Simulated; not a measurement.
**InH$_{5}$SO$_{3}$: molecular dynamics (part 1 of 3)**

The run: molecular dynamics of InH$_{5}$SO$_{3}$. Method and program: RHF/def2-SVP.

It belongs to a series of runs on one base structure; here: dynamics from the highest image of the converged band. Figures and captions count atoms from 1; the log counts them from 0 in places.

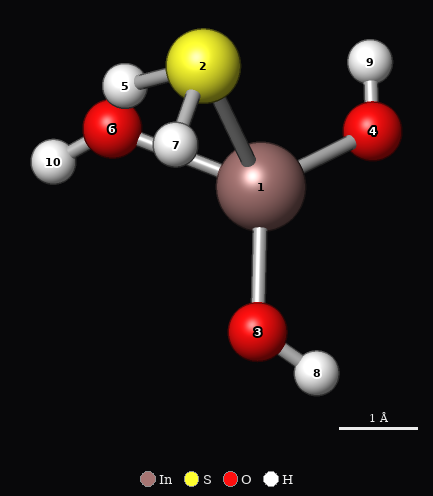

Figure 1. The structure as given in the input (ball-and-stick view, seen at a tilt; atoms are numbered from 1 in the order of the input). Sticks mark near contacts. Bond lengths as drawn: H–O 0.94 to 0.95 Å, H–S 1.34 to 1.52 Å, In–O 1.97 to 2.09 Å and In–S 2.70 Å.

### Key numbers

- outcome: finished
- mean temperature over the second half: 950 K
- trajectory: 200 steps, 100 fs
- ensemble: nve
- temperature in the input: 300.0 K
- time step: 0.5 fs
- potential energy (last step): −22149.6653 eV
- mean-field energy (last step): −22149.6653 eV
- largest force (length of the vector) (last step): 3.792 eV/Å
- hardware: 2 threads of Arm Neoverse V1, 24 GiB of memory available, shared host
- wall time: 7.2 min (CPU time 13 min)
- peak memory: 0.25 GiB

So short a trajectory is not equilibrated.

### Input
```yaml
crystal:
  periodic: [false, false, false]
  atoms:
    - { symbol: In, position_ang: [0.233611, -0.542967, 0.234522] }
    - { symbol: S, position_ang: [0.666436, 1.751215, -1.117178] }
    - { symbol: O, position_ang: [0.283789, -0.152704, 2.171453] }
    - { symbol: O, position_ang: [1.065321, -2.157079, -0.54155] }
    - { symbol: H, position_ang: [-0.76304, 1.22764, -1.039529] }
    - { symbol: O, position_ang: [-1.529532, 0.16227, -0.639674] }
    - { symbol: H, position_ang: [0.608521, 2.530424, -0.031678] }
    - { symbol: H, position_ang: [0.849386, -0.668419, 2.724335] }
    - { symbol: H, position_ang: [0.995402, -2.321053, -1.468401] }
    - { symbol: H, position_ang: [-2.409894, 0.170775, -0.292501] }
basis:
  gaussian: { orbitals: def2-SVP }
hamiltonian:
  xc: hf
md:
  timestep: 0.5
  n_steps: 200
  ensemble: nve
  temperature: 300.0
  initial_velocities: maxwell_boltzmann
  seed: 4173
```

Launched with:
```bash
dft run input.yaml --threads 2 --pin off --max-ram 3072MiB --backend cpu --events-out ev --progress --plain --runs-dir out
```

### The program's output
```
Engine: dft, aarch64-unknown-linux-gnu
Functional definition: HF
  exchange = exact_x
  correlation = 0
1231 factors; integrals over basis functions are off by at most 2.1e-4 eV
mean field evaluation 1: about -22141.9247 eV, gradient 5.9e1 eV
mean field evaluation 2: about -22142.0533 eV, gradient 5.9e1 eV
mean field evaluation 4: about -22148.7204 eV, gradient 2.9e0 eV
mean field evaluation 8: about -22148.7829 eV, gradient 8.9e-2 eV
mean field -22148.78292620 eV, -813.9527595536 hartree, gradient 4.9e-5 eV, S^2 0.000000; 0 other end points of the search recorded, 0 dependent functions left out
the calculation of the forces begins
reference -22148.78292620 eV, -813.9527595536 hartree; 33, 33 occupied and 78, 78 virtual orbitals, 1231 factors
md step     0: t =     0.00 fs  T =   300.0 K  F+E_penalty+E_count = -22148.78292620 eV  E_kin = 0.310224 eV  conserved = -22148.47270220 eV  (37 SCF iters)
these checks for a lower state are left out or cut short: starts, cluster_reference, orbital_swaps, neighbouring_geometries, increment
1231 factors; integrals over basis functions are off by at most 2.1e-4 eV
mean field evaluation 16: about -22148.7739 eV, gradient 1.3e-3 eV
mean field -22148.77390962 eV, -813.9524282002 hartree, gradient 8.1e-6 eV, S^2 0.000000; 0 other end points of the search recorded, 0 dependent functions left out
the calculation of the forces begins
reference -22148.77390962 eV, -813.9524282002 hartree; 33, 33 occupied and 78, 78 virtual orbitals, 1231 factors
md step     1: t =     0.50 fs  T =   291.5 K  F+E_penalty+E_count = -22148.77390962 eV  E_kin = 0.301453 eV  conserved = -22148.47245709 eV  (38 SCF iters)
[... from here on the SCF iterations and repeated set-up lines of each step are left out, up to the last step ...]
md step     2: t =     1.00 fs  T =   270.3 K  F+E_penalty+E_count = -22148.75124045 eV  E_kin = 0.279478 eV  conserved = -22148.47176239 eV  (38 SCF iters)
md step     3: t =     1.50 fs  T =   246.2 K  F+E_penalty+E_count = -22148.72563697 eV  E_kin = 0.254589 eV  conserved = -22148.47104793 eV  (40 SCF iters)
md step     4: t =     2.00 fs  T =   229.3 K  F+E_penalty+E_count = -22148.70797285 eV  E_kin = 0.237163 eV  conserved = -22148.47080981 eV  (39 SCF iters)
md step     5: t =     2.50 fs  T =   223.1 K  F+E_penalty+E_count = -22148.70191379 eV  E_kin = 0.230732 eV  conserved = -22148.47118205 eV  (39 SCF iters)
md step     6: t =     3.00 fs  T =   222.5 K  F+E_penalty+E_count = -22148.70193000 eV  E_kin = 0.230108 eV  conserved = -22148.47182174 eV  (38 SCF iters)
md step     7: t =     3.50 fs  T =   218.6 K  F+E_penalty+E_count = -22148.69831247 eV  E_kin = 0.226068 eV  conserved = -22148.47224439 eV  (38 SCF iters)
md step     8: t =     4.00 fs  T =   205.3 K  F+E_penalty+E_count = -22148.68446292 eV  E_kin = 0.212266 eV  conserved = -22148.47219677 eV  (38 SCF iters)
md step     9: t =     4.50 fs  T =   183.0 K  F+E_penalty+E_count = -22148.66094326 eV  E_kin = 0.189205 eV  conserved = -22148.47173787 eV  (38 SCF iters)
md step    10: t =     5.00 fs  T =   158.3 K  F+E_penalty+E_count = -22148.63476594 eV  E_kin = 0.163650 eV  conserved = -22148.47111574 eV  (38 SCF iters)
md step    11: t =     5.50 fs  T =   140.2 K  F+E_penalty+E_count = -22148.61558120 eV  E_kin = 0.144955 eV  conserved = -22148.47062610 eV  (38 SCF iters)
md step    12: t =     6.00 fs  T =   135.9 K  F+E_penalty+E_count = -22148.61100161 eV  E_kin = 0.140502 eV  conserved = -22148.47049957 eV  (38 SCF iters)
md step    13: t =     6.50 fs  T =   147.2 K  F+E_penalty+E_count = -22148.62297181 eV  E_kin = 0.152169 eV  conserved = -22148.47080283 eV  (38 SCF iters)
md step    14: t =     7.00 fs  T =   169.6 K  F+E_penalty+E_count = -22148.64676891 eV  E_kin = 0.175381 eV  conserved = -22148.47138792 eV  (38 SCF iters)
md step    15: t =     7.50 fs  T =   194.8 K  F+E_penalty+E_count = -22148.67338699 eV  E_kin = 0.201451 eV  conserved = -22148.47193575 eV  (38 SCF iters)
md step    16: t =     8.00 fs  T =   215.1 K  F+E_penalty+E_count = -22148.69454989 eV  E_kin = 0.222450 eV  conserved = -22148.47209964 eV  (38 SCF iters)
md step    17: t =     8.50 fs  T =   228.5 K  F+E_penalty+E_count = -22148.70804195 eV  E_kin = 0.236332 eV  conserved = -22148.47171042 eV  (24 SCF iters)
md step    18: t =     9.00 fs  T =   241.0 K  F+E_penalty+E_count = -22148.72014065 eV  E_kin = 0.249182 eV  conserved = -22148.47095864 eV  (25 SCF iters)
md step    19: t =     9.50 fs  T =   263.2 K  F+E_penalty+E_count = -22148.74254418 eV  E_kin = 0.272183 eV  conserved = -22148.47036078 eV  (25 SCF iters)
md step    20: t =    10.00 fs  T =   303.8 K  F+E_penalty+E_count = -22148.78458896 eV  E_kin = 0.314190 eV  conserved = -22148.47039938 eV  (30 SCF iters)
md step    21: t =    10.50 fs  T =   362.7 K  F+E_penalty+E_count = -22148.84617419 eV  E_kin = 0.375040 eV  conserved = -22148.47113454 eV  (38 SCF iters)
md step    22: t =    11.00 fs  T =   430.0 K  F+E_penalty+E_count = -22148.91692524 eV  E_kin = 0.444656 eV  conserved = -22148.47226898 eV  (39 SCF iters)
md step    23: t =    11.50 fs  T =   490.5 K  F+E_penalty+E_count = -22148.98077047 eV  E_kin = 0.507198 eV  conserved = -22148.47357275 eV  (39 SCF iters)
md step    24: t =    12.00 fs  T =   527.0 K  F+E_penalty+E_count = -22149.02004291 eV  E_kin = 0.544968 eV  conserved = -22148.47507480 eV  (39 SCF iters)
md step    25: t =    12.50 fs  T =   522.0 K  F+E_penalty+E_count = -22149.01642431 eV  E_kin = 0.539790 eV  conserved = -22148.47663385 eV  (40 SCF iters)
md step    26: t =    13.00 fs  T =   461.9 K  F+E_penalty+E_count = -22148.95477172 eV  E_kin = 0.477679 eV  conserved = -22148.47709287 eV  (39 SCF iters)
md step    27: t =    13.50 fs  T =   354.3 K  F+E_penalty+E_count = -22148.84069272 eV  E_kin = 0.366358 eV  conserved = -22148.47433469 eV  (40 SCF iters)
md step    28: t =    14.00 fs  T =   250.3 K  F+E_penalty+E_count = -22148.72725498 eV  E_kin = 0.258790 eV  conserved = -22148.46846473 eV  (39 SCF iters)
md step    29: t =    14.50 fs  T =   232.0 K  F+E_penalty+E_count = -22148.70512857 eV  E_kin = 0.239912 eV  conserved = -22148.46521646 eV  (39 SCF iters)
md step    30: t =    15.00 fs  T =   339.1 K  F+E_penalty+E_count = -22148.82012347 eV  E_kin = 0.350622 eV  conserved = -22148.46950184 eV  (40 SCF iters)
md step    31: t =    15.50 fs  T =   515.2 K  F+E_penalty+E_count = -22149.00951739 eV  E_kin = 0.532715 eV  conserved = -22148.47680229 eV  (39 SCF iters)
md step    32: t =    16.00 fs  T =   660.0 K  F+E_penalty+E_count = -22149.16283119 eV  E_kin = 0.682540 eV  conserved = -22148.48029138 eV  (39 SCF iters)
md step    33: t =    16.50 fs  T =   715.1 K  F+E_penalty+E_count = -22149.21860118 eV  E_kin = 0.739489 eV  conserved = -22148.47911262 eV  (39 SCF iters)
md step    34: t =    17.00 fs  T =   684.9 K  F+E_penalty+E_count = -22149.18417242 eV  E_kin = 0.708216 eV  conserved = -22148.47595644 eV  (38 SCF iters)
md step    35: t =    17.50 fs  T =   606.7 K  F+E_penalty+E_count = -22149.10053523 eV  E_kin = 0.627401 eV  conserved = -22148.47313439 eV  (39 SCF iters)
md step    36: t =    18.00 fs  T =   518.3 K  F+E_penalty+E_count = -22149.00752525 eV  E_kin = 0.535981 eV  conserved = -22148.47154402 eV  (63 SCF iters)
md step    37: t =    18.50 fs  T =   442.6 K  F+E_penalty+E_count = -22148.92864700 eV  E_kin = 0.457655 eV  conserved = -22148.47099150 eV  (39 SCF iters)
md step    38: t =    19.00 fs  T =   388.4 K  F+E_penalty+E_count = -22148.87253597 eV  E_kin = 0.401688 eV  conserved = -22148.47084767 eV  (39 SCF iters)
md step    39: t =    19.50 fs  T =   358.8 K  F+E_penalty+E_count = -22148.84161852 eV  E_kin = 0.370986 eV  conserved = -22148.47063294 eV  (39 SCF iters)
md step    40: t =    20.00 fs  T =   356.8 K  F+E_penalty+E_count = -22148.83921060 eV  E_kin = 0.368983 eV  conserved = -22148.47022742 eV  (40 SCF iters)
md step    41: t =    20.50 fs  T =   388.5 K  F+E_penalty+E_count = -22148.87149461 eV  E_kin = 0.401714 eV  conserved = -22148.46978075 eV  (40 SCF iters)
md step    42: t =    21.00 fs  T =   460.0 K  F+E_penalty+E_count = -22148.94531274 eV  E_kin = 0.475713 eV  conserved = -22148.46959942 eV  (40 SCF iters)
md step    43: t =    21.50 fs  T =   573.7 K  F+E_penalty+E_count = -22149.06340769 eV  E_kin = 0.593260 eV  conserved = -22148.47014793 eV  (41 SCF iters)
md step    44: t =    22.00 fs  T =   720.8 K  F+E_penalty+E_count = -22149.21740471 eV  E_kin = 0.745340 eV  conserved = -22148.47206452 eV  (41 SCF iters)
md step    45: t =    22.50 fs  T =   873.2 K  F+E_penalty+E_count = -22149.37891423 eV  E_kin = 0.903008 eV  conserved = -22148.47590622 eV  (41 SCF iters)
md step    46: t =    23.00 fs  T =   978.9 K  F+E_penalty+E_count = -22149.49349593 eV  E_kin = 1.012305 eV  conserved = -22148.48119106 eV  (39 SCF iters)
md step    47: t =    23.50 fs  T =   974.6 K  F+E_penalty+E_count = -22149.49242124 eV  E_kin = 1.007805 eV  conserved = -22148.48461648 eV  (25 SCF iters)
md step    48: t =    24.00 fs  T =   836.9 K  F+E_penalty+E_count = -22149.34547744 eV  E_kin = 0.865397 eV  conserved = -22148.48008083 eV  (24 SCF iters)
md step    49: t =    24.50 fs  T =   652.5 K  F+E_penalty+E_count = -22149.14216494 eV  E_kin = 0.674770 eV  conserved = -22148.46739496 eV  (24 SCF iters)
md step    50: t =    25.00 fs  T =   591.7 K  F+E_penalty+E_count = -22149.07335422 eV  E_kin = 0.611881 eV  conserved = -22148.46147281 eV  (25 SCF iters)
md step    51: t =    25.50 fs  T =   727.1 K  F+E_penalty+E_count = -22149.22281235 eV  E_kin = 0.751925 eV  conserved = -22148.47088745 eV  (25 SCF iters)
md step    52: t =    26.00 fs  T =   943.3 K  F+E_penalty+E_count = -22149.45697232 eV  E_kin = 0.975429 eV  conserved = -22148.48154320 eV  (24 SCF iters)
md step    53: t =    26.50 fs  T =  1086.4 K  F+E_penalty+E_count = -22149.60698608 eV  E_kin = 1.123453 eV  conserved = -22148.48353283 eV  (24 SCF iters)
md step    54: t =    27.00 fs  T =  1101.8 K  F+E_penalty+E_count = -22149.61945765 eV  E_kin = 1.139359 eV  conserved = -22148.48009913 eV  (25 SCF iters)
md step    55: t =    27.50 fs  T =  1018.0 K  F+E_penalty+E_count = -22149.52861949 eV  E_kin = 1.052677 eV  conserved = -22148.47594232 eV  (26 SCF iters)
md step    56: t =    28.00 fs  T =   886.7 K  F+E_penalty+E_count = -22149.38970303 eV  E_kin = 0.916911 eV  conserved = -22148.47279240 eV  (26 SCF iters)
md step    57: t =    28.50 fs  T =   752.3 K  F+E_penalty+E_count = -22149.24861897 eV  E_kin = 0.777908 eV  conserved = -22148.47071101 eV  (25 SCF iters)
md step    58: t =    29.00 fs  T =   646.0 K  F+E_penalty+E_count = -22149.13739050 eV  E_kin = 0.667971 eV  conserved = -22148.46941938 eV  (26 SCF iters)
md step    59: t =    29.50 fs  T =   587.7 K  F+E_penalty+E_count = -22149.07651435 eV  E_kin = 0.607767 eV  conserved = -22148.46874726 eV  (26 SCF iters)
md step    60: t =    30.00 fs  T =   588.0 K  F+E_penalty+E_count = -22149.07674842 eV  E_kin = 0.608090 eV  conserved = -22148.46865871 eV  (25 SCF iters)
md step    61: t =    30.50 fs  T =   648.2 K  F+E_penalty+E_count = -22149.13943863 eV  E_kin = 0.670256 eV  conserved = -22148.46918275 eV  (24 SCF iters)
md step    62: t =    31.00 fs  T =   759.9 K  F+E_penalty+E_count = -22149.25618793 eV  E_kin = 0.785771 eV  conserved = -22148.47041665 eV  (25 SCF iters)
md step    63: t =    31.50 fs  T =   904.3 K  F+E_penalty+E_count = -22149.40776282 eV  E_kin = 0.935122 eV  conserved = -22148.47264109 eV  (26 SCF iters)
md step    64: t =    32.00 fs  T =  1048.7 K  F+E_penalty+E_count = -22149.56078069 eV  E_kin = 1.084428 eV  conserved = -22148.47635279 eV  (24 SCF iters)
md step    65: t =    32.50 fs  T =  1142.1 K  F+E_penalty+E_count = -22149.66259451 eV  E_kin = 1.181003 eV  conserved = -22148.48159197 eV  (25 SCF iters)
md step    66: t =    33.00 fs  T =  1122.1 K  F+E_penalty+E_count = -22149.64600671 eV  E_kin = 1.160339 eV  conserved = -22148.48566788 eV  (25 SCF iters)
md step    67: t =    33.50 fs  T =   961.6 K  F+E_penalty+E_count = -22149.47573632 eV  E_kin = 0.994390 eV  conserved = -22148.48134633 eV  (25 SCF iters)
md step    68: t =    34.00 fs  T =   754.8 K  F+E_penalty+E_count = -22149.24678181 eV  E_kin = 0.780518 eV  conserved = -22148.46626387 eV  (26 SCF iters)
md step    69: t =    34.50 fs  T =   703.5 K  F+E_penalty+E_count = -22149.18676746 eV  E_kin = 0.727490 eV  conserved = -22148.45927748 eV  (25 SCF iters)
md step    70: t =    35.00 fs  T =   887.2 K  F+E_penalty+E_count = -22149.39051536 eV  E_kin = 0.917429 eV  conserved = -22148.47308623 eV  (25 SCF iters)
md step    71: t =    35.50 fs  T =  1137.6 K  F+E_penalty+E_count = -22149.66319230 eV  E_kin = 1.176370 eV  conserved = -22148.48682202 eV  (24 SCF iters)
md step    72: t =    36.00 fs  T =  1257.7 K  F+E_penalty+E_count = -22149.78775803 eV  E_kin = 1.300529 eV  conserved = -22148.48722945 eV  (24 SCF iters)
md step    73: t =    36.50 fs  T =  1206.4 K  F+E_penalty+E_count = -22149.72818923 eV  E_kin = 1.247515 eV  conserved = -22148.48067407 eV  (24 SCF iters)
md step    74: t =    37.00 fs  T =  1053.9 K  F+E_penalty+E_count = -22149.56414841 eV  E_kin = 1.089824 eV  conserved = -22148.47432486 eV  (40 SCF iters)
md step    75: t =    37.50 fs  T =   885.1 K  F+E_penalty+E_count = -22149.38573727 eV  E_kin = 0.915270 eV  conserved = -22148.47046681 eV  (41 SCF iters)
md step    76: t =    38.00 fs  T =   757.0 K  F+E_penalty+E_count = -22149.25159196 eV  E_kin = 0.782771 eV  conserved = -22148.46882140 eV  (40 SCF iters)
md step    77: t =    38.50 fs  T =   695.9 K  F+E_penalty+E_count = -22149.18813137 eV  E_kin = 0.719600 eV  conserved = -22148.46853176 eV  (41 SCF iters)
md step    78: t =    39.00 fs  T =   707.5 K  F+E_penalty+E_count = -22149.20059707 eV  E_kin = 0.731642 eV  conserved = -22148.46895505 eV  (24 SCF iters)
md step    79: t =    39.50 fs  T =   785.7 K  F+E_penalty+E_count = -22149.28241076 eV  E_kin = 0.812508 eV  conserved = -22148.46990307 eV  (32 SCF iters)
md step    80: t =    40.00 fs  T =   915.3 K  F+E_penalty+E_count = -22149.41824057 eV  E_kin = 0.946518 eV  conserved = -22148.47172300 eV  (26 SCF iters)
md step    81: t =    40.50 fs  T =  1067.7 K  F+E_penalty+E_count = -22149.57938997 eV  E_kin = 1.104137 eV  conserved = -22148.47525297 eV  (25 SCF iters)
md step    82: t =    41.00 fs  T =  1191.5 K  F+E_penalty+E_count = -22149.71322654 eV  E_kin = 1.232147 eV  conserved = -22148.48107975 eV  (24 SCF iters)
md step    83: t =    41.50 fs  T =  1211.7 K  F+E_penalty+E_count = -22149.74004918 eV  E_kin = 1.253039 eV  conserved = -22148.48701047 eV  (24 SCF iters)
md step    84: t =    42.00 fs  T =  1073.0 K  F+E_penalty+E_count = -22149.59466950 eV  E_kin = 1.109540 eV  conserved = -22148.48512923 eV  (25 SCF iters)
md step    85: t =    42.50 fs  T =   841.7 K  F+E_penalty+E_count = -22149.34003401 eV  E_kin = 0.870388 eV  conserved = -22148.46964593 eV  (24 SCF iters)
md step    86: t =    43.00 fs  T =   733.6 K  F+E_penalty+E_count = -22149.21684098 eV  E_kin = 0.758551 eV  conserved = -22148.45829041 eV  (40 SCF iters)
```
